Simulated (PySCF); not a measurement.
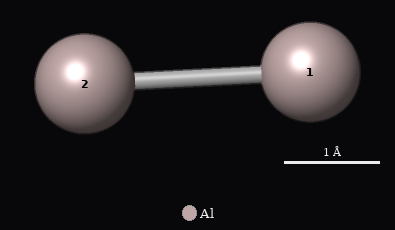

Fig. 1: The input geometry (ball-and-stick view, seen at a tilt; atoms are numbered from 1 in the order of the input). Sticks mark near contacts. Bond lengths as drawn: Al–Al 2.39 Å.

**Al$_{2}$: single-point calculation**

- system: Al$_{2}$, multiplicity 3
- method: ROHF/def2-svpd, casci (PySCF 2.14.0)

The run did not end well. Figures and captions count atoms from 1; the log counts them from 0 in places.

The input
```python
from pyscf import gto, scf, mcscf

mol = gto.M(
    atom='Al 0 0 0; Al 0 0 2.39',
    basis='def2-svpd',
    charge=0,
    spin=2,
    verbose=4,
)
mf = scf.ROHF(mol)
mf.max_cycle = 2
mf.kernel()
mc = mcscf.CASCI(mf, 8, 6)
mc.kernel()
mc.analyze()
mf.dip_moment()
print('orbital energies (hartree):', mf.mo_energy[..., max(0, mol.nelec[1]-3):mol.nelec[0]+3].round(4))
```

Run on 1 CPU thread, shared host.

Command:
```bash
python input.py
```

Log
```
PySCF version 2.14.0

[INPUT] verbose = 4
[INPUT] num. atoms = 2
[INPUT] num. electrons = 26
[INPUT] charge = 0
[INPUT] spin (= nelec alpha-beta = 2S) = 2
[INPUT] symmetry False subgroup None
[INPUT] Mole.unit = angstrom
[INPUT] Symbol           X                Y                Z      unit          X                Y                Z       unit  Magmom
[INPUT]  1 Al     0.000000000000   0.000000000000   0.000000000000 AA    0.000000000000   0.000000000000   0.000000000000 Bohr   0.0
[INPUT]  2 Al     0.000000000000   0.000000000000   2.390000000000 AA    0.000000000000   0.000000000000   4.516445437710 Bohr   0.0

nuclear repulsion = 37.418806964636
number of shells = 20
number of NR pGTOs = 84
number of NR cGTOs = 48
basis = def2-svpd
ecp = {}

******** <class 'pyscf.scf.rohf.ROHF'> ********
method = ROHF
initial guess = minao
damping factor = 0
level_shift factor = 0
DIIS = <class 'pyscf.scf.diis.CDIIS'>
diis_start_cycle = 1
diis_space = 8
diis_damp = 0
SCF conv_tol = 1e-09
SCF conv_tol_grad = None
SCF max_cycles = 2
direct_scf = True
direct_scf_tol = 1e-13
num. doubly occ = 12  num. singly occ = 2
Set gradient conv threshold to 3.16228e-05
init E= -483.59409438412
  HOMO = -0.0520797642751248  LUMO = -0.0289765413984286  gap/eV = 0.62867
cycle= 1 E= -483.582576172584  delta_E= 0.0115  |g|= 0.0701  |ddm|= 1.02
  HOMO = -0.117022095142318  LUMO = -0.0275947878075204  gap/eV = 2.43344
cycle= 2 E= -483.58911774198  delta_E= -0.00654  |g|= 0.0244  |ddm|= 0.262
SCF not converged.
SCF energy = -483.58911774198

******** <class 'pyscf.mcscf.casci.CASCI'> ********
CAS (4e+2e, 8o), ncore = 10, nvir = 30
natorb = False
canonicalization = True
sorting_mo_energy = False
******** <class 'pyscf.fci.direct_spin1.FCISolver'> ********
max. cycles = 200
conv_tol = 1e-08
davidson only = False
linear dependence = 1e-12
level shift = 0.001
max iter space = 12
nroots = 1
pspace_size = 400
spin = None
Density matrix diagonal elements [1.98138028 1.8855164  0.98513808 0.98513808 0.08774889 0.03233328
 0.03233328 0.01041171]
CASCI converged
CASCI E = -483.626431425153  E(CI) = -5.78367103027080  S^2 = 2.0000000
Natural occ [1.98175982e+00 1.88551640e+00 9.85138076e-01 9.85138076e-01
 9.63545397e-02 3.23332821e-02 3.23332821e-02 1.42651370e-03]
Natural orbital (expansion on meta-Lowdin AOs) in CAS space
               #1        #2        #3        #4        #5
0 Al 1s         -0.00431   0.00291   0.00000  -0.00000  -0.00071
0 Al 2s         -0.02573   0.01749   0.00000  -0.00000  -0.00493
0 Al 3s          0.66175  -0.60446  -0.00000   0.00000   0.23954
0 Al 4s         -0.02044  -0.01969  -0.00000   0.00000   0.05673
0 Al 5s          0.00111  -0.00328  -0.00000   0.00000  -0.04445
0 Al 2px         0.00000   0.00000  -0.00148  -0.00017   0.00000
0 Al 2py        -0.00000  -0.00000   0.00017  -0.00148  -0.00000
0 Al 2pz        -0.00216  -0.00124  -0.00000   0.00000   0.00130
0 Al 3px        -0.00000  -0.00000   0.69612   0.08025  -0.00000
0 Al 3py         0.00000   0.00000  -0.08025   0.69612   0.00000
0 Al 3pz         0.24194   0.36512   0.00000  -0.00000  -0.65714
0 Al 4px        -0.00000  -0.00000   0.02560   0.00295  -0.00000
0 Al 4py         0.00000   0.00000  -0.00295   0.02560   0.00000
0 Al 4pz        -0.02943   0.01506   0.00000  -0.00000  -0.03780
0 Al 3dxy       -0.00000   0.00000  -0.00000   0.00000   0.00000
0 Al 3dyz       -0.00000   0.00000  -0.01003   0.08704  -0.00000
0 Al 3dz^2       0.03973   0.01557   0.00000  -0.00000   0.00814
0 Al 3dxz        0.00000  -0.00000   0.08704   0.01003   0.00000
0 Al 3dx2-y2    -0.00000   0.00000   0.00000   0.00000  -0.00000
0 Al 4dxy       -0.00000   0.00000  -0.00000   0.00000   0.00000
0 Al 4dyz       -0.00000   0.00000  -0.00287   0.02492  -0.00000
0 Al 4dz^2       0.00183   0.01117   0.00000  -0.00000   0.06383
0 Al 4dxz        0.00000  -0.00000   0.02492   0.00287   0.00000
0 Al 4dx2-y2    -0.00000  -0.00000  -0.00000  -0.00000  -0.00000
1 Al 1s         -0.00431  -0.00291  -0.00000   0.00000  -0.00071
1 Al 2s         -0.02573  -0.01749  -0.00000   0.00000  -0.00493
1 Al 3s          0.66175   0.60446   0.00000  -0.00000   0.23954
1 Al 4s         -0.02044   0.01969   0.00000  -0.00000   0.05673
1 Al 5s          0.00111   0.00328   0.00000  -0.00000  -0.04445
1 Al 2px        -0.00000   0.00000  -0.00148  -0.00017  -0.00000
1 Al 2py         0.00000  -0.00000   0.00017  -0.00148   0.00000
1 Al 2pz         0.00216  -0.00124  -0.00000   0.00000  -0.00130
1 Al 3px         0.00000  -0.00000   0.69612   0.08025   0.00000
1 Al 3py        -0.00000   0.00000  -0.08025   0.69612  -0.00000
1 Al 3pz        -0.24194   0.36512   0.00000  -0.00000   0.65714
1 Al 4px         0.00000  -0.00000   0.02560   0.00295   0.00000
1 Al 4py        -0.00000   0.00000  -0.00295   0.02560  -0.00000
1 Al 4pz         0.02943   0.01506   0.00000  -0.00000   0.03780
1 Al 3dxy        0.00000  -0.00000   0.00000  -0.00000  -0.00000
1 Al 3dyz       -0.00000  -0.00000   0.01003  -0.08704  -0.00000
1 Al 3dz^2       0.03973  -0.01557  -0.00000   0.00000   0.00814
1 Al 3dxz        0.00000   0.00000  -0.08704  -0.01003   0.00000
1 Al 3dx2-y2     0.00000  -0.00000  -0.00000  -0.00000  -0.00000
1 Al 4dxy        0.00000  -0.00000   0.00000  -0.00000  -0.00000
1 Al 4dyz       -0.00000  -0.00000   0.00287  -0.02492  -0.00000
1 Al 4dz^2       0.00183  -0.01117  -0.00000   0.00000   0.06383
1 Al 4dxz        0.00000   0.00000  -0.02492  -0.00287   0.00000
1 Al 4dx2-y2     0.00000   0.00000  -0.00000  -0.00000   0.00000
               #6        #7        #8
0 Al 1s         -0.00000   0.00000   0.00043
0 Al 2s         -0.00000   0.00000   0.00259
0 Al 3s          0.00000  -0.00000  -0.02258
0 Al 4s         -0.00000   0.00000  -0.28258
0 Al 5s         -0.00000   0.00000  -0.62753
0 Al 2px         0.00005   0.00062   0.00000
0 Al 2py         0.00062  -0.00005  -0.00000
0 Al 2pz         0.00000  -0.00000  -0.00030
0 Al 3px        -0.05514  -0.64298  -0.00000
0 Al 3py        -0.64298   0.05514   0.00000
0 Al 3pz        -0.00000   0.00000   0.02262
0 Al 4px        -0.01220  -0.14231  -0.00000
0 Al 4py        -0.14231   0.01220   0.00000
0 Al 4pz        -0.00000   0.00000  -0.00037
0 Al 3dxy        0.00000   0.00000   0.00000
0 Al 3dyz        0.12880  -0.01105  -0.00000
0 Al 3dz^2       0.00000  -0.00000   0.10661
0 Al 3dxz        0.01105   0.12880   0.00000
0 Al 3dx2-y2     0.00000   0.00000  -0.00000
0 Al 4dxy        0.00000   0.00000   0.00000
0 Al 4dyz        0.21467  -0.01841  -0.00000
0 Al 4dz^2       0.00000  -0.00000   0.11814
0 Al 4dxz        0.01841   0.21467   0.00000
0 Al 4dx2-y2     0.00000   0.00000  -0.00000
1 Al 1s         -0.00000   0.00000   0.00043
1 Al 2s         -0.00000   0.00000   0.00259
1 Al 3s          0.00000  -0.00000  -0.02258
1 Al 4s         -0.00000   0.00000  -0.28258
1 Al 5s         -0.00000   0.00000  -0.62753
1 Al 2px        -0.00005  -0.00062  -0.00000
1 Al 2py        -0.00062   0.00005   0.00000
1 Al 2pz        -0.00000   0.00000   0.00030
1 Al 3px         0.05514   0.64298   0.00000
1 Al 3py         0.64298  -0.05514  -0.00000
1 Al 3pz         0.00000  -0.00000  -0.02262
1 Al 4px         0.01220   0.14231   0.00000
1 Al 4py         0.14231  -0.01220  -0.00000
1 Al 4pz         0.00000  -0.00000   0.00037
1 Al 3dxy        0.00000  -0.00000  -0.00000
1 Al 3dyz        0.12880  -0.01105  -0.00000
1 Al 3dz^2       0.00000  -0.00000   0.10661
1 Al 3dxz        0.01105   0.12880   0.00000
1 Al 3dx2-y2     0.00000  -0.00000  -0.00000
1 Al 4dxy        0.00000   0.00000  -0.00000
1 Al 4dyz        0.21467  -0.01841  -0.00000
1 Al 4dz^2       0.00000  -0.00000   0.11814
1 Al 4dxz        0.01841   0.21467   0.00000
1 Al 4dx2-y2     0.00000  -0.00000   0.00000
<mo_coeff-mcscf|mo_coeff-hf>  1      1        1.00000000
<mo_coeff-mcscf|mo_coeff-hf>  2      2        1.00000000
<mo_coeff-mcscf|mo_coeff-hf>  3      3        0.99999475
<mo_coeff-mcscf|mo_coeff-hf>  4      4        0.99999475
<mo_coeff-mcscf|mo_coeff-hf>  5      5        0.99999475
<mo_coeff-mcscf|mo_coeff-hf>  6      6        0.99999475
<mo_coeff-mcscf|mo_coeff-hf>  7      7        0.87003808
<mo_coeff-mcscf|mo_coeff-hf>  7      8        0.49298453
<mo_coeff-mcscf|mo_coeff-hf>  8      7       -0.49298453
<mo_coeff-mcscf|mo_coeff-hf>  8      8        0.87003808
<mo_coeff-mcscf|mo_coeff-hf>  9      9        0.93444723
<mo_coeff-mcscf|mo_coeff-hf>  10     10       0.93444723
<mo_coeff-mcscf|mo_coeff-hf>  11     11       1.00000000
<mo_coeff-mcscf|mo_coeff-hf>  12     12       1.00000000
<mo_coeff-mcscf|mo_coeff-hf>  13     13       1.00000000
<mo_coeff-mcscf|mo_coeff-hf>  14     14       1.00000000
<mo_coeff-mcscf|mo_coeff-hf>  15     15       1.00000000
<mo_coeff-mcscf|mo_coeff-hf>  16     16       1.00000000
<mo_coeff-mcscf|mo_coeff-hf>  17     17       1.00000000
<mo_coeff-mcscf|mo_coeff-hf>  18     18       1.00000000
<mo_coeff-mcscf|mo_coeff-hf>  19     19       0.99988712
<mo_coeff-mcscf|mo_coeff-hf>  20     20       0.67288550
<mo_coeff-mcscf|mo_coeff-hf>  20     21       0.73971694
<mo_coeff-mcscf|mo_coeff-hf>  21     20       0.73971694
<mo_coeff-mcscf|mo_coeff-hf>  21     21      -0.67288550
<mo_coeff-mcscf|mo_coeff-hf>  22     22       0.99974956
<mo_coeff-mcscf|mo_coeff-hf>  23     23       0.99986000
<mo_coeff-mcscf|mo_coeff-hf>  24     24       0.99996124
<mo_coeff-mcscf|mo_coeff-hf>  25     25       0.99996124
<mo_coeff-mcscf|mo_coeff-hf>  26     26       0.97745543
<mo_coeff-mcscf|mo_coeff-hf>  27     27       0.97745543
<mo_coeff-mcscf|mo_coeff-hf>  28     28       0.94905084
<mo_coeff-mcscf|mo_coeff-hf>  29     29       0.94905084
<mo_coeff-mcscf|mo_coeff-hf>  30     30       0.99957999
<mo_coeff-mcscf|mo_coeff-hf>  31     31       0.99928324
<mo_coeff-mcscf|mo_coeff-hf>  32     32       0.99985917
<mo_coeff-mcscf|mo_coeff-hf>  33     34       0.99768636
<mo_coeff-mcscf|mo_coeff-hf>  34     33       0.99768636
<mo_coeff-mcscf|mo_coeff-hf>  35     35       0.99910307
<mo_coeff-mcscf|mo_coeff-hf>  36     36       0.99255715
<mo_coeff-mcscf|mo_coeff-hf>  37     37       0.99255715
<mo_coeff-mcscf|mo_coeff-hf>  38     39       0.99431338
<mo_coeff-mcscf|mo_coeff-hf>  39     38       0.99431338
<mo_coeff-mcscf|mo_coeff-hf>  40     40       0.89186401
<mo_coeff-mcscf|mo_coeff-hf>  40     41       0.45225504
<mo_coeff-mcscf|mo_coeff-hf>  41     40      -0.45225504
<mo_coeff-mcscf|mo_coeff-hf>  41     41       0.89186401
<mo_coeff-mcscf|mo_coeff-hf>  42     43       0.95620726
<mo_coeff-mcscf|mo_coeff-hf>  43     42       0.95620726
<mo_coeff-mcscf|mo_coeff-hf>  44     44       0.99953409
<mo_coeff-mcscf|mo_coeff-hf>  45     45       0.99982787
<mo_coeff-mcscf|mo_coeff-hf>  46     46       0.79129675
<mo_coeff-mcscf|mo_coeff-hf>  46     47      -0.61085708
<mo_coeff-mcscf|mo_coeff-hf>  47     46       0.61085708
<mo_coeff-mcscf|mo_coeff-hf>  47     47       0.79129675
<mo_coeff-mcscf|mo_coeff-hf>  48     48       0.99966854
** Largest CI components **
  [alpha occ-orbitals] [beta occ-orbitals]            CI coefficient
  [0 1 2 3]            [0 1]                           0.956421215272
  [0 2 3 4]            [0 4]                          -0.152895382459
 ** Mulliken pop on meta-lowdin orthogonal AOs  **
 ** Mulliken pop  **
pop of  0 Al 1s           2.00000
pop of  0 Al 2s           1.99987
pop of  0 Al 3s           1.56417
pop of  0 Al 4s           0.00200
pop of  0 Al 5s           0.00078
pop of  0 Al 2px          1.99999
pop of  0 Al 2py          1.99999
pop of  0 Al 2pz          1.99995
pop of  0 Al 3px          0.49720
pop of  0 Al 3py          0.49720
pop of  0 Al 3pz          0.40918
pop of  0 Al 4px          0.00132
pop of  0 Al 4py          0.00132
pop of  0 Al 4pz          0.00230
pop of  0 Al 3dxy         0.00000
pop of  0 Al 3dyz         0.00810
pop of  0 Al 3dz^2        0.00362
pop of  0 Al 3dxz         0.00810
pop of  0 Al 3dx2-y2      0.00000
pop of  0 Al 4dxy         0.00000
pop of  0 Al 4dyz         0.00212
pop of  0 Al 4dz^2        0.00066
pop of  0 Al 4dxz         0.00212
pop of  0 Al 4dx2-y2      0.00000
pop of  1 Al 1s           2.00000
pop of  1 Al 2s           1.99987
pop of  1 Al 3s           1.56417
pop of  1 Al 4s           0.00200
pop of  1 Al 5s           0.00078
pop of  1 Al 2px          1.99999
pop of  1 Al 2py          1.99999
pop of  1 Al 2pz          1.99995
pop of  1 Al 3px          0.49720
pop of  1 Al 3py          0.49720
pop of  1 Al 3pz          0.40918
pop of  1 Al 4px          0.00132
pop of  1 Al 4py          0.00132
pop of  1 Al 4pz          0.00230
pop of  1 Al 3dxy         0.00000
pop of  1 Al 3dyz         0.00810
pop of  1 Al 3dz^2        0.00362
pop of  1 Al 3dxz         0.00810
pop of  1 Al 3dx2-y2      0.00000
pop of  1 Al 4dxy         0.00000
pop of  1 Al 4dyz         0.00212
pop of  1 Al 4dz^2        0.00066
pop of  1 Al 4dxz         0.00212
pop of  1 Al 4dx2-y2      0.00000
 ** Mulliken atomic charges  **
charge of    0Al =      0.00000
charge of    1Al =     -0.00000
Mulliken spin population analysis on meta-Lowdin AOs:
 ** Mulliken pop on meta-lowdin orthogonal AOs  **
 ** Mulliken pop  **
pop of  0 Al 1s           0.00000
pop of  0 Al 2s           0.00000
pop of  0 Al 3s          -0.00364
pop of  0 Al 4s          -0.00013
pop of  0 Al 5s           0.00038
pop of  0 Al 2px          0.00000
pop of  0 Al 2py          0.00000
pop of  0 Al 2pz          0.00000
pop of  0 Al 3px          0.48668
pop of  0 Al 3py          0.48668
pop of  0 Al 3pz          0.00956
pop of  0 Al 4px          0.00104
pop of  0 Al 4py          0.00104
pop of  0 Al 4pz         -0.00007
pop of  0 Al 3dxy         0.00000
pop of  0 Al 3dyz         0.00781
pop of  0 Al 3dz^2       -0.00018
pop of  0 Al 3dxz         0.00781
pop of  0 Al 3dx2-y2      0.00000
pop of  0 Al 4dxy         0.00000
pop of  0 Al 4dyz         0.00151
pop of  0 Al 4dz^2       -0.00002
pop of  0 Al 4dxz         0.00151
pop of  0 Al 4dx2-y2      0.00000
pop of  1 Al 1s           0.00000
pop of  1 Al 2s           0.00000
pop of  1 Al 3s          -0.00364
pop of  1 Al 4s          -0.00013
pop of  1 Al 5s           0.00038
pop of  1 Al 2px          0.00000
pop of  1 Al 2py          0.00000
pop of  1 Al 2pz          0.00000
pop of  1 Al 3px          0.48668
pop of  1 Al 3py          0.48668
pop of  1 Al 3pz          0.00956
pop of  1 Al 4px          0.00104
pop of  1 Al 4py          0.00104
pop of  1 Al 4pz         -0.00007
pop of  1 Al 3dxy         0.00000
pop of  1 Al 3dyz         0.00781
pop of  1 Al 3dz^2       -0.00018
pop of  1 Al 3dxz         0.00781
pop of  1 Al 3dx2-y2      0.00000
pop of  1 Al 4dxy         0.00000
pop of  1 Al 4dyz         0.00151
pop of  1 Al 4dz^2       -0.00002
pop of  1 Al 4dxz         0.00151
pop of  1 Al 4dx2-y2      0.00000
 ** Mulliken atomic charges  **
charge of    0Al =     12.00000
charge of    1Al =     12.00000
spop of 0 Al 1s         0.00000
spop of 0 Al 2s         0.00000
spop of 0 Al 3s        -0.00364
spop of 0 Al 4s        -0.00013
spop of 0 Al 5s         0.00038
spop of 0 Al 2px        0.00000
spop of 0 Al 2py        0.00000
spop of 0 Al 2pz        0.00000
spop of 0 Al 3px        0.48668
spop of 0 Al 3py        0.48668
spop of 0 Al 3pz        0.00956
spop of 0 Al 4px        0.00104
spop of 0 Al 4py        0.00104
spop of 0 Al 4pz       -0.00007
spop of 0 Al 3dxy       0.00000
spop of 0 Al 3dyz       0.00781
spop of 0 Al 3dz^2     -0.00018
spop of 0 Al 3dxz       0.00781
spop of 0 Al 3dx2-y2    0.00000
spop of 0 Al 4dxy       0.00000
spop of 0 Al 4dyz       0.00151
spop of 0 Al 4dz^2     -0.00002
spop of 0 Al 4dxz       0.00151
spop of 0 Al 4dx2-y2    0.00000
spop of 1 Al 1s         0.00000
spop of 1 Al 2s         0.00000
spop of 1 Al 3s        -0.00364
spop of 1 Al 4s        -0.00013
spop of 1 Al 5s         0.00038
spop of 1 Al 2px        0.00000
spop of 1 Al 2py        0.00000
spop of 1 Al 2pz        0.00000
spop of 1 Al 3px        0.48668
spop of 1 Al 3py        0.48668
spop of 1 Al 3pz        0.00956
spop of 1 Al 4px        0.00104
spop of 1 Al 4py        0.00104
spop of 1 Al 4pz       -0.00007
spop of 1 Al 3dxy       0.00000
spop of 1 Al 3dyz       0.00781
spop of 1 Al 3dz^2     -0.00018
spop of 1 Al 3dxz       0.00781
spop of 1 Al 3dx2-y2    0.00000
spop of 1 Al 4dxy       0.00000
spop of 1 Al 4dyz       0.00151
spop of 1 Al 4dz^2     -0.00002
spop of 1 Al 4dxz       0.00151
spop of 1 Al 4dx2-y2    0.00000
Mulliken atomic spins:
spin of  0Al =      1.00000
spin of  1Al =      1.00000
Dipole moment(X, Y, Z, Debye):  0.00000,  0.00000,  0.00000
orbital energies (hartree): [-3.2498 -0.5189 -0.325  -0.117  -0.117  -0.0276  0.0561  0.0561]
```

What the run reported

- outcome: not converged
- SCF energy: −483.589118 hartree
- dipole moment: 0.00 D
- wall time: 1.6 s

Some settings of this run were drawn to be unusual or wrong. The run did not converge. Its last values are not results. The SCF reached its limit of 2 cycles, and the later steps ran on the unconverged orbitals.
